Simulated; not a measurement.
# Rb3Mg: from a guess to a relaxed structure

Where does this trial cell of Rb3Mg go when cell and atoms are let free?

Computed with an electronic-structure code (DFT PBE, scalar-relativistic, plane waves, PAW, unless a step's input says otherwise).

2 further runs of the same task are left out: 1 that didn't finish, 1 set aside as unsound or not needed. Runs told in other sessions of the task aren't counted.

**1. The system as given**

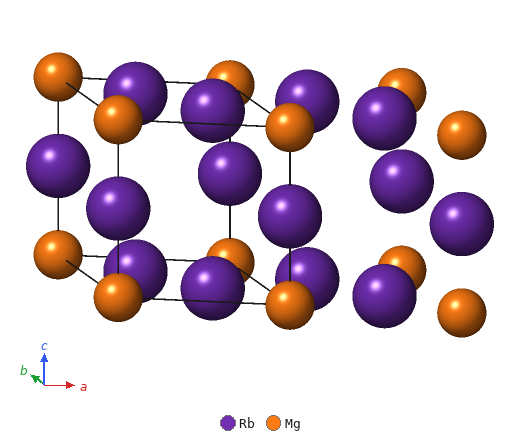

Start, viewed slightly off an axis; rubidium purple, magnesium orange. 2×1×1 cells are drawn. Atoms on the faces are drawn again on the opposite ones.

Coordinates:

```cif
data_structure
_symmetry_space_group_name_H-M 'P 1'
_symmetry_Int_Tables_number 1
_cell_length_a 5.4742
_cell_length_b 5.4742
_cell_length_c 5.7775
_cell_angle_alpha 90.000
_cell_angle_beta 90.000
_cell_angle_gamma 120.000
_cell_volume 149.94
loop_
_atom_site_label
_atom_site_type_symbol
_atom_site_fract_x
_atom_site_fract_y
_atom_site_fract_z
_atom_site_occupancy
Rb1 Rb 0.00000 0.00000 0.50000 1
Rb2 Rb 0.33333 0.66667 0.00000 1
Rb3 Rb 0.66667 0.33333 0.00000 1
Mg1 Mg 0.00000 0.00000 0.00000 1
```

A structure generator made this guess: species swapped into a database cell of Li3N (P6/mmm, No. 191), with Rb on the Li sites and Mg on the N sites. Lengths come from tabulated atomic sizes and are only a guess.

**2. A first look at the guess**

Contents of input.yaml:

```yaml
crystal:
  lattice:
    - [5.47423932, 0.0, 0.0]
    - [-2.73711966, 4.74083032, 0.0]
    - [0.0, 0.0, 5.7774915]
  atoms:
    - { symbol: Rb, position: [0.0, 0.0, 0.5] }
    - { symbol: Rb, position: [0.33333333, 0.66666667, 0.0] }
    - { symbol: Rb, position: [0.66666667, 0.33333333, 0.0] }
    - { symbol: Mg, position: [0.0, 0.0, 0.0] }
basis:
  ecutwfc: 420
kpoints:
  mp_grid: { grid: [6, 6, 4] }
hamiltonian:
  xc: pbe
scf:
  occupations: { method: gaussian, width: 0.1 }
  lower_state_search: "off"
output:
  forces: true
  stress: true
  eigenvalues: true
```

The run is started by

```sh
$ dft run input.yaml --threads 1 --pin off --max-ram 2560MiB --backend cpu --events-out ev --progress --plain --runs-dir out
```

The log of the run, cut to the lines that bear on the results:

```text
[...]
SCF converged after 8 iterations
Free energy (F): -11721.127850 eV
[...]
E sigma→0 (E₀):  -11721.115156 eV
Entropy (-TS):   -0.025389 eV (-6.347 meV/atom)
Fermi energy:    6.367790 eV
[...]
--- Forces (eV/Å), atoms counted from 1 ---
  atom   1  Rb     0.00000000     0.00000000     0.00000000
  atom   2  Rb     0.00000000     0.00000000     0.00000000
  atom   3  Rb    -0.00000000    -0.00000000     0.00000000
  atom   4  Mg     0.00000000     0.00000000     0.00000000
[...]
--- Stress (GPa, compression-positive) ---
       13.006297       0.000000       0.000000
        0.000000      13.006297       0.000000
        0.000000       0.000000      11.054690
  P = ⅓ Tr σ = 12.3558 GPa (123.558 kbar)
--- Band table (eV; the first three rows and the last of 21) ---
  k-point 0: bands = ["-70.0257", "-36.8129", "-36.7772", "-36.7772", "-22.7441", "-22.2763", "-22.1297", "-7.5225", "-7.5225", "-6.9824", "-6.4392", "-6.3260", "-6.3260", "-6.3109", "-6.0590", "-6.0590", "2.3070", "5.6305", "7.0742", "7.0742", "8.3930", "8.7852", "8.7852"]
[...]
```

Wall time 6.8 s (1 thread of Arm Neoverse N1, shared host); peak memory 0.43 GiB.

Read-out: pressure 12.4 GPa, largest force 0.00 eV/Å, gap on this mesh none (metal). A guess like this is first relaxed loosely on the coarse mesh.

**3. Coarse relaxation**

Edit input.yaml of step 2 so:

```diff
@@ -23 +23,6 @@
   eigenvalues: true
+relax:
+  adjacent_minimum: "off"
+  f_tol: 0.04
+  max_steps: 70
+  cell: { stress_tol: 0.4 }
```

The run is started by

```sh
$ dft run input.yaml --threads 1 --pin off --max-ram 2560MiB --backend cpu --events-out ev --progress --plain --runs-dir out
```

The log of the run:

```text
Warning: RAYON_NUM_THREADS=1 ignored (pool sized by the plan → 1); use --threads N
Engine: dft, aarch64-unknown-linux-gnu
Pseudopotentials: kind: paw
Pseudopotential: Rb, paw, valence charge 9, recommended cutoff 420 eV (normal), Rb.paw
Pseudopotential: Mg, paw, valence charge 10, recommended cutoff 420 eV (normal), Mg.paw
Functional definition: PBE
  parameter kappa = 0.804
  parameter beta = 0.06672455060314922
  exchange = pbe_x(kappa = kappa, mu = beta*pi^2/3)
  correlation = pbe_c(beta = beta)
Crystal: 4 atoms, lattice volume = 149.940 Å³
Basis set: ecut = 420 eV, 2893 PW (Γ), exchange–correlation on 80×80×80 points (8 copies of the dense FFT grid, shifted against one another)
Bands: 23, of which v1, the nominal top of the filled ones, is band 19 counted from 1 (18 counted from 0)
Symmetry: 24 space group operations
Space group: P6/mmm (ITA 191), of the structure as read, at distance tolerance 5.3e-5 Å
k-points: 21 of 144
Non-local potential: Rb, projectors of the file, l = 0: 3, l = 1: 2, l = 2: 2
Non-local potential: Mg, projectors of the file, l = 0: 3, l = 1: 2, l = 2: 1
PAW form: soft (Blöchl's): semilocal exchange-correlation on the pseudo side does not see the compensation charge
PAW one-centre angular grid: Rb, 110 points (default); XC on 64 Gauss nodes
PAW one-centre angular grid: Mg, 110 points (default); XC on 64 Gauss nodes
Initial density: superposition of atomic densities (neutral atoms: chi_scale 0, normalization atom), corrected by the library's trained network
Initial wavefunctions: pseudopotential atomic-orbital guess
Functional: x = pbe(κ = 0.804, μ = 0.2195149727645171), c = pbe(β = 0.06672455060314922)
SCF iter   1: F=—  HF=-11721.128030 eV  |F-HF|=—  |Δ(HF+E_count)|=         —  Δρ=2.26e-3  dr2=8.56e-3  ethr=1.77e-3  ⟨swp⟩=7.4  Hψ=2431  notcnv=0
preconditioner: auto → Kerker (q_TF=auto, 2.161 Å⁻¹)  [metal: Δε(μ)=0.049 eV  Ē_g=11.604 eV  σ=0.100 eV  W_gap=0.27  n_scr=20 (ndim 8)  ℏωp=14.5 eV  f_vac=0.000  D(μ)=5.10/eV (n_scr^D=28)]
SCF iter   2: F=—  HF=-11721.126659 eV  |F-HF|=—  |Δ(HF+E_count)|=   1.37e-3  Δρ=1.46e-3  dr2=4.19e-3  ethr=2.31e-5  ⟨swp⟩=2.1  Hψ=901  notcnv=0
SCF iter   3: F=—  HF=-11721.127779 eV  |F-HF|=—  |Δ(HF+E_count)|=   1.12e-3  Δρ=4.69e-4  dr2=5.85e-4  ethr=1.13e-5  ⟨swp⟩=2.0  Hψ=535  notcnv=0  defer=1
SCF iter   4: F=—  HF=-11721.127830 eV  |F-HF|=—  |Δ(HF+E_count)|=   5.02e-5  Δρ=2.27e-4  dr2=1.63e-4  ethr=1.58e-6  ⟨swp⟩=2.0  Hψ=810  notcnv=0  defer=1
SCF iter   5: F=—  HF=-11721.127839 eV  |F-HF|=—  |Δ(HF+E_count)|=   9.42e-6  Δρ=5.93e-5  dr2=1.15e-5  ethr=4.40e-7  ⟨swp⟩=2.0  Hψ=551  notcnv=0  defer=1
SCF iter   6: F=—  HF=-11721.127850 eV  |F-HF|=—  |Δ(HF+E_count)|=   1.09e-5  Δρ=3.53e-5  dr2=1.96e-6  ethr=3.10e-8  ⟨swp⟩=2.0  Hψ=871  notcnv=0  defer=1
SCF iter   7: F=—  HF=-11721.127850 eV  |F-HF|=—  |Δ(HF+E_count)|=   1.58e-7  Δρ=7.46e-6  dr2=1.08e-7  ethr=5.28e-9  ⟨swp⟩=2.9  Hψ=890  notcnv=0  defer=1
SCF iter   8: F=-11721.127850 eV  HF=-11721.127850 eV  |F-HF|=6.18e-9  |Δ(HF+E_count)|=   2.12e-9  Δρ=1.86e-6  dr2=1.29e-8  ethr=2.70e-10  ⟨swp⟩=5.9  Hψ=2063  notcnv=0
SCF 1 converged in 8 iterations: F = -11721.127850 eV  dr2 = 1.29e-8
relax step   1: F+E_penalty+E_count = -11721.12785022 eV  Δ(F+E_penalty+E_count) = +0.000e0 eV  max|allowed force component| = 5.551e-17 eV/Å  Δτ_max = 0.0000 Å  P = +12.356 GPa  Ω = 149.940 Å³  (8 SCF iters, dr2 threshold 1.00e-7 eV, accepted)
Crystal: 4 atoms, lattice volume = 171.349 Å³
Basis set: ecut = 420 eV, 3345 PW (Γ), exchange–correlation on 80×80×80 points (8 copies of the dense FFT grid, shifted against one another)
Initial density: handed on by an earlier stage of this run
Initial wavefunctions: those handed on with the density
iter 1 solved again at ethr=5.85e-5 eV; its pass at ethr=3.10e-3 eV (dr2=2.16e-2 eV) is discarded
SCF iter   1: F=—  HF=-11722.487940 eV  |F-HF|=—  |Δ(HF+E_count)|=         —  Δρ=2.37e-3  dr2=2.30e-2  ethr=5.85e-5  ⟨swp⟩=2.0  Hψ=2839  notcnv=0
preconditioner: auto → Kerker (q_TF=auto, 2.113 Å⁻¹)  [metal: Δε(μ)=0.040 eV  Ē_g=2.572 eV  σ=0.100 eV  W_gap=0.22  n_scr=22 (ndim 8)  ℏωp=6.3 eV  f_vac=0.000  D(μ)=4.56/eV (n_scr^D=28)]
SCF iter   2: F=—  HF=-11722.483484 eV  |F-HF|=—  |Δ(HF+E_count)|=   4.46e-3  Δρ=1.48e-3  dr2=1.03e-2  ethr=5.85e-5  ⟨swp⟩=1.0  Hψ=483  notcnv=0
SCF iter   3: F=—  HF=-11722.480448 eV  |F-HF|=—  |Δ(HF+E_count)|=   3.04e-3  Δρ=3.63e-4  dr2=2.87e-4  ethr=2.78e-5  ⟨swp⟩=2.1  Hψ=725  notcnv=0
SCF iter   4: F=—  HF=-11722.480460 eV  |F-HF|=—  |Δ(HF+E_count)|=   1.20e-5  Δρ=8.74e-5  dr2=2.64e-5  ethr=7.75e-7  ⟨swp⟩=2.1  Hψ=854  notcnv=0
SCF iter   5: F=—  HF=-11722.480461 eV  |F-HF|=—  |Δ(HF+E_count)|=   8.94e-7  Δρ=4.28e-5  dr2=1.02e-5  ethr=7.13e-8  ⟨swp⟩=2.0  Hψ=873  notcnv=0
SCF iter   6: F=—  HF=-11722.480462 eV  |F-HF|=—  |Δ(HF+E_count)|=   5.53e-7  Δρ=2.09e-5  dr2=2.26e-6  ethr=2.75e-8  ⟨swp⟩=2.5  Hψ=811  notcnv=0
SCF iter   7: F=-11722.480462 eV  HF=-11722.480462 eV  |F-HF|=3.23e-8  |Δ(HF+E_count)|=   1.47e-7  Δρ=4.88e-6  dr2=1.39e-7  ethr=1.08e-9  ⟨swp⟩=4.5  Hψ=2379  notcnv=0
SCF 2 converged in 7 iterations: F = -11722.480462 eV  dr2 = 1.39e-7
relax step   2: F+E_penalty+E_count = -11722.48046152 eV  Δ(F+E_penalty+E_count) = -1.353e0 eV  max|allowed force component| = 1.989e-16 eV/Å  Δτ_max = 0.0000 Å  P = +8.108 GPa  Ω = 171.349 Å³  energy of the carried Pulay correction = -2.066e-4 eV  (7 SCF iters, dr2 threshold 4.00e-7 eV, accepted)
Crystal: 4 atoms, lattice volume = 195.777 Å³
Basis set: ecut = 420 eV, 3819 PW (Γ), exchange–correlation on 80×80×80 points (8 copies of the dense FFT grid, shifted against one another)
iter 1 solved again at ethr=5.15e-5 eV; its pass at ethr=3.10e-3 eV (dr2=1.91e-2 eV) is discarded
SCF iter   1: F=—  HF=-11723.475569 eV  |F-HF|=—  |Δ(HF+E_count)|=         —  Δρ=1.96e-3  dr2=1.99e-2  ethr=5.15e-5  ⟨swp⟩=1.7  Hψ=2765  notcnv=0
preconditioner: auto → Kerker (q_TF=auto, 2.067 Å⁻¹)  [metal: Δε(μ)=0.039 eV  Ē_g=2.571 eV  σ=0.100 eV  W_gap=0.22  n_scr=22 (ndim 8)  ℏωp=5.9 eV  f_vac=0.000  D(μ)=4.22/eV (n_scr^D=20)]
SCF iter   2: F=—  HF=-11723.472011 eV  |F-HF|=—  |Δ(HF+E_count)|=   3.56e-3  Δρ=1.24e-3  dr2=9.45e-3  ethr=5.15e-5  ⟨swp⟩=1.0  Hψ=483  notcnv=0
SCF iter   3: F=—  HF=-11723.469338 eV  |F-HF|=—  |Δ(HF+E_count)|=   2.67e-3  Δρ=3.28e-4  dr2=2.30e-4  ethr=2.55e-5  ⟨swp⟩=2.3  Hψ=732  notcnv=0
SCF iter   4: F=—  HF=-11723.469335 eV  |F-HF|=—  |Δ(HF+E_count)|=   3.42e-6  Δρ=1.15e-4  dr2=3.23e-5  ethr=6.23e-7  ⟨swp⟩=2.0  Hψ=874  notcnv=0
SCF iter   5: F=—  HF=-11723.469325 eV  |F-HF|=—  |Δ(HF+E_count)|=   1.01e-5  Δρ=3.94e-5  dr2=7.55e-6  ethr=8.74e-8  ⟨swp⟩=2.0  Hψ=875  notcnv=0
SCF iter   6: F=—  HF=-11723.469326 eV  |F-HF|=—  |Δ(HF+E_count)|=   1.36e-6  Δρ=1.87e-5  dr2=2.01e-6  ethr=2.04e-8  ⟨swp⟩=2.1  Hψ=853  notcnv=0
SCF iter   7: F=-11723.469326 eV  HF=-11723.469326 eV  |F-HF|=3.17e-8  |Δ(HF+E_count)|=   1.73e-7  Δρ=5.68e-6  dr2=1.94e-7  ethr=1.08e-9  ⟨swp⟩=4.0  Hψ=2269  notcnv=0
SCF 3 converged in 7 iterations: F = -11723.469326 eV  dr2 = 1.94e-7
relax step   3: F+E_penalty+E_count = -11723.46932583 eV  Δ(F+E_penalty+E_count) = -9.889e-1 eV  max|allowed force component| = 2.591e-16 eV/Å  Δτ_max = 0.0000 Å  P = +5.083 GPa  Ω = 195.777 Å³  energy of the carried Pulay correction = -4.112e-4 eV  (7 SCF iters, dr2 threshold 4.00e-7 eV, accepted)
[... from here on, the SCF cycles and remarks between the steps are left out ...]
relax step   4: F+E_penalty+E_count = -11724.14453855 eV  Δ(F+E_penalty+E_count) = -6.752e-1 eV  max|allowed force component| = 7.401e-17 eV/Å  Δτ_max = 0.0000 Å  P = +2.971 GPa  Ω = 223.213 Å³  energy of the carried Pulay correction = -6.095e-4 eV  (7 SCF iters, dr2 threshold 4.00e-7 eV, accepted)
relax step   5: F+E_penalty+E_count = -11724.53931305 eV  Δ(F+E_penalty+E_count) = -3.948e-1 eV  max|allowed force component| = 2.914e-16 eV/Å  Δτ_max = 0.0000 Å  P = +1.558 GPa  Ω = 251.744 Å³  energy of the carried Pulay correction = -7.877e-4 eV  (5 SCF iters, dr2 threshold 4.00e-7 eV, accepted)
relax step   6: F+E_penalty+E_count = -11724.72985383 eV  Δ(F+E_penalty+E_count) = -1.905e-1 eV  max|allowed force component| = 2.359e-16 eV/Å  Δτ_max = 0.0000 Å  P = +0.493 GPa  Ω = 282.238 Å³  energy of the carried Pulay correction = -9.531e-4 eV  (6 SCF iters, dr2 threshold 4.00e-7 eV, accepted)
relax step   7: F+E_penalty+E_count = -11724.75557558 eV  Δ(F+E_penalty+E_count) = -2.572e-2 eV  max|allowed force component| = 3.701e-17 eV/Å  Δτ_max = 0.0000 Å  P = +0.003 GPa  Ω = 299.037 Å³  energy of the carried Pulay correction = -1.035e-3 eV  (5 SCF iters, dr2 threshold 4.00e-7 eV, accepted)
relax step   8: F+E_penalty+E_count = -11724.86952244 eV  Δ(F+E_penalty+E_count) = -1.139e-1 eV  max|allowed force component| = 7.401e-17 eV/Å  Δτ_max = 0.0000 Å  P = +0.510 GPa  Ω = 299.037 Å³  stress off target by 5.26e-1 GPa  SCF on the basis re-selected at this cell (its energy is not comparable with the rows above)  (6 SCF iters)
relax step   9: F+E_penalty+E_count = -11724.91219075 eV  Δ(F+E_penalty+E_count) = -4.267e-2 eV  max|allowed force component| = 7.401e-17 eV/Å  Δτ_max = 0.0000 Å  P = +0.227 GPa  Ω = 317.923 Å³  energy of the carried Pulay correction = -7.590e-5 eV  (5 SCF iters, dr2 threshold 4.00e-7 eV, accepted)
relax step  10: F+E_penalty+E_count = -11724.92541188 eV  Δ(F+E_penalty+E_count) = -1.322e-2 eV  max|allowed force component| = 3.238e-17 eV/Å  Δτ_max = 0.0000 Å  P = +0.032 GPa  Ω = 334.901 Å³  energy of the carried Pulay correction = -1.820e-4 eV  (7 SCF iters, accepted)
Basis set: ecut = 420 eV, 6523 PW (Γ), exchange–correlation on 96×96×108 points (8 copies of the dense FFT grid, shifted against one another)
iter 1 solved again at ethr=2.00e-6 eV; its pass at ethr=3.10e-3 eV (dr2=7.40e-4 eV) is discarded
SCF iter   1: F=—  HF=-11724.925335 eV  |F-HF|=—  |Δ(HF+E_count)|=         —  Δρ=2.76e-5  dr2=1.27e-7  ethr=2.00e-6  ⟨swp⟩=3.6  Hψ=3730  notcnv=0
eigensolver tolerance schedule: the retry pair's looser diagonalisation over-reported the residual by 5849.34 of it (diagonalisation noise at an unbounded share of the residual, at the tolerance the schedule requests for it); recorded, not acted on — ethr = c·dr2/N_el stays at c = 1.0e-1
preconditioner: auto → LDOS  [insulator: Δε(μ)=0.114 eV  Ē_g=2.372 eV  σ=0.100 eV  W_gap=0.55  n_scr=28 (ndim 8)  ℏωp=4.5 eV  f_vac=0.113  D(μ)=4.47/eV (n_scr^D=20)  ε∞_Penn≈4.7  β→1.0]
SCF iter   2: F=—  HF=-11724.925558 eV  |F-HF|=—  |Δ(HF+E_count)|=   2.23e-4  Δρ=3.38e-6  dr2=2.28e-8  ethr=3.42e-10  ⟨swp⟩=3.6  Hψ=1249  notcnv=0
SCF iter   3: F=-11724.925558 eV  HF=-11724.925558 eV  |F-HF|=1.39e-8  |Δ(HF+E_count)|=   1.95e-8  Δρ=6.53e-7  dr2=1.85e-9  ethr=6.92e-12  ⟨swp⟩=6.0  Hψ=2595  notcnv=0
SCF 11 converged in 3 iterations: F = -11724.925558 eV  dr2 = 1.85e-9
relax step  11: F+E_penalty+E_count = -11724.92555778 eV  Δ(F+E_penalty+E_count) = -1.459e-4 eV  max|allowed force component| = 5.089e-17 eV/Å  Δτ_max = 0.0000 Å  P = +0.032 GPa  Ω = 334.901 Å³  stress off target by 3.24e-2 GPa  SCF on the basis re-selected at this cell (its energy is not comparable with the rows above)  (3 SCF iters)
basis re-selected at this cell: Δ(F+E_penalty+E_count) = -1.459e-4 eV, ΔP = +0.000 GPa vs the last step (what re-selecting the basis moved, of the pressure what is left beyond the Pulay correction that the steps carried, after the strain that the cell walked since its last selection, with what the two solves' SCF thresholds leave and, on support functions, any second-order correction that the steps lacked; it is no measure of the basis error at this ecutwfc). The dense FFT grid was sized anew with the basis: this SCF ran on 48×48×54 points, the steps before it on 48×48×50, so part of this shift can come from that change (see relax.cell in the input reference). This SCF's stress stands 3.24e-2 GPa from its target on what of the cell is left free (relax.cell.stress_tol is 4.00e-1 GPa) and its largest allowed force component is 5.09e-17 eV/Å (relax.f_tol is 4.00e-2 eV/Å): within both
SCF converged after 3 iterations
Free energy (F): -11724.925558 eV
Harris-Foulkes:  -11724.925558 eV  (|F-HF|=1.39e-8)
Internal energy: -11724.903220 eV  (E = F + TS)
E sigma→0 (E₀):  -11724.914389 eV
Entropy (-TS):   -0.022338 eV (-5.584 meV/atom)
Fermi energy:    1.582852 eV
--- Per-component energies (eV) ---
  E_band       = -765.664861
  E_kinetic    = 646.253109
  E_local      = -4473.895220  (includes V_loc(G=0)·N_el)
  E_nonlocal   = 617.236695
  E_hartree    = 1513.099732
  E_xc         = -415.119412
  E_vxc        = -440.750996  (∫ρ·V_xc dr)
  E_paw        = -8147.301589  (= ΣΔE_a)
  E_vpaw       = -140.709688  (= ΣTr[D̂ρ^β])
  E_aug_tail   = -0.000006  (compensation charges beyond the density's cutoff)
  E_ewald      = -1465.176529
  E_smearing   = -0.022338  (= −TS)
  E_closure    = 0.000000  (closes the sum)
  Σ components = -11724.925558   (vs F -11724.925558, Δ=0.00e0)
--- Forces (eV/Å), atoms counted from 1 ---
  atom   1  Rb     0.00000000     0.00000000     0.00000000
  atom   2  Rb     0.00000000     0.00000000     0.00000000
  atom   3  Rb    -0.00000000    -0.00000000     0.00000000
  atom   4  Mg     0.00000000     0.00000000     0.00000000
  max |Σ_I F_I| component: 1.85e-17 eV/Å
--- Stress (GPa, compression-positive) ---
        0.032401       0.000000       0.000000
        0.000000       0.032401       0.000000
        0.000000       0.000000       0.031475
  P = ⅓ Tr σ = 0.0321 GPa (0.321 kbar)
--- Band table (eV; the first three rows and the last of 21) ---
  k-point 0: bands = ["-75.0683", "-41.8312", "-41.8263", "-41.8263", "-27.2253", "-27.1974", "-27.1205", "-11.4182", "-11.4182", "-11.3351", "-11.2765", "-11.2249", "-11.2249", "-11.2050", "-11.2050", "-11.1836", "-1.3966", "1.6167", "2.1318", "2.1318", "2.1670", "3.4748", "3.6950"]
  k-point 1: bands = ["-75.0683", "-41.8312", "-41.8263", "-41.8263", "-27.2253", "-27.1974", "-27.1205", "-11.4182", "-11.4182", "-11.3346", "-11.2767", "-11.2233", "-11.2233", "-11.2066", "-11.2066", "-11.1852", "-1.2915", "1.1419", "2.1027", "2.1027", "2.4275", "3.6909", "3.6909"]
  k-point 2: bands = ["-75.0683", "-41.8312", "-41.8263", "-41.8263", "-27.2253", "-27.1974", "-27.1205", "-11.4182", "-11.4182", "-11.3340", "-11.2768", "-11.2212", "-11.2212", "-11.2087", "-11.2087", "-11.1867", "-1.1643", "0.7678", "2.0750", "2.0750", "2.9854", "3.2374", "3.6860"]
  k-point 20: bands = ["-75.0683", "-41.8312", "-41.8263", "-41.8263", "-27.2113", "-27.2113", "-27.1205", "-11.4512", "-11.3154", "-11.3154", "-11.3064", "-11.3064", "-11.2210", "-11.2210", "-11.1855", "-11.1770", "-0.6726", "1.3197", "1.3197", "1.3471", "2.3720", "2.3720", "3.9531"]
--- Relaxed structure (9 steps of the walk, 9 accepted, 2 SCFs on fresh bases) ---
  F+E_penalty+E_count = -11724.92555778 eV   max|allowed force component| = 5.089e-17 eV/Å   (the final SCF, on the basis selected at the relaxed cell)
  cell:  # Å, volume = 334.9005 Å³
    - [7.137845799325588, 0.0, 0.0]
    - [-3.568922899662794, 6.181555790512002, 0.0]
    - [0.0, 0.0, 7.590158791228976]
  atoms:
    - { symbol: Rb, position: [1.114859473129312e-34, -3.626566645863782e-34, 0.5] }
    - { symbol: Rb, position: [0.33333333333333337, 0.6666666666666667, 0.0] }
    - { symbol: Rb, position: [0.6666666666666667, 0.33333333333333337, 0.0] }
    - { symbol: Mg, position: [4.0681410393218296e-34, 2.6024953176268674e-34, 0.0] }
```

Wall time 1.8 min (1 thread of Arm Neoverse N1, shared host); peak memory 0.57 GiB.

Step by step:

| step | E - E(step 1) (eV/cell) | largest force component (eV/Å) | pressure (GPa) | volume (Å³) |
| --- | --- | --- | --- | --- |
| 1 | 0.0000 | 0.0000 | 12.36 | 149.94 |
| 2 | -1.3526 | 0.0000 | 8.11 | 171.35 |
| 3 | -2.3415 | 0.0000 | 5.08 | 195.78 |
| 4 | -3.0167 | 0.0000 | 2.97 | 223.21 |
| 5 | -3.4115 | 0.0000 | 1.56 | 251.74 |
| 6 | -3.6020 | 0.0000 | 0.49 | 282.24 |
| 7 | -3.6277 | 0.0000 | 0.00 | 299.04 |
| 8 | -3.7417 | 0.0000 | 0.51 | 299.04 |
| 9 | -3.7843 | 0.0000 | 0.23 | 317.92 |
| 10 | -3.7976 | 0.0000 | 0.03 | 334.90 |
| 11 | -3.7977 | 0.0000 | 0.03 | 334.90 |

Step 1 is the start. Steps 8, 11 each repeat the geometry before them on a plane-wave basis chosen anew, so the energy can jump there without any move.

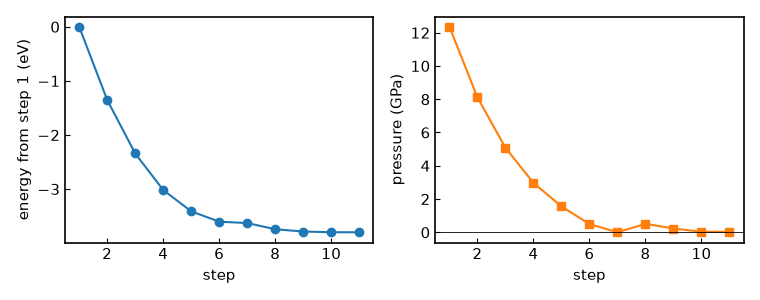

Energy and pressure along the relaxation.

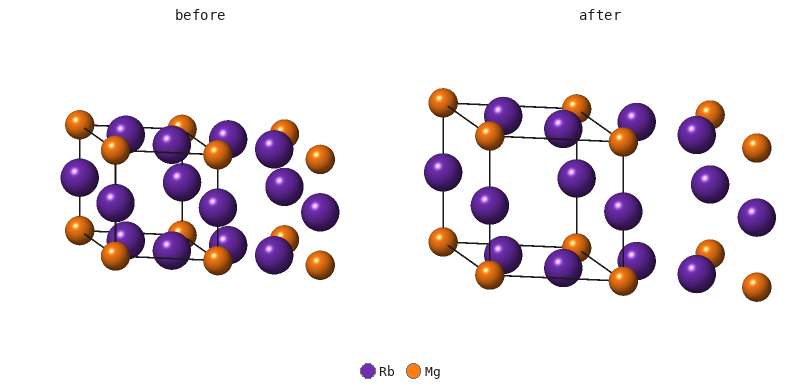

Before and after, at one scale.

|  | before | after | change |
| --- | --- | --- | --- |
| a (Å) | 5.474 | 7.138 | +30.4 % |
| b (Å) | 5.474 | 7.138 | +30.4 % |
| c (Å) | 5.777 | 7.590 | +31.4 % |
| volume (Å³/atom) | 37.49 | 83.73 | +123.4 % |
| shortest distance (Å) | 2.889 | 3.795 | +31.4 % |
| space group (0.01 Å) | P6/mmm | P6/mmm | same |

The run keeps the 24 symmetry operations of the start, so it could not have lowered the symmetry.

[end of part 1 of 2]
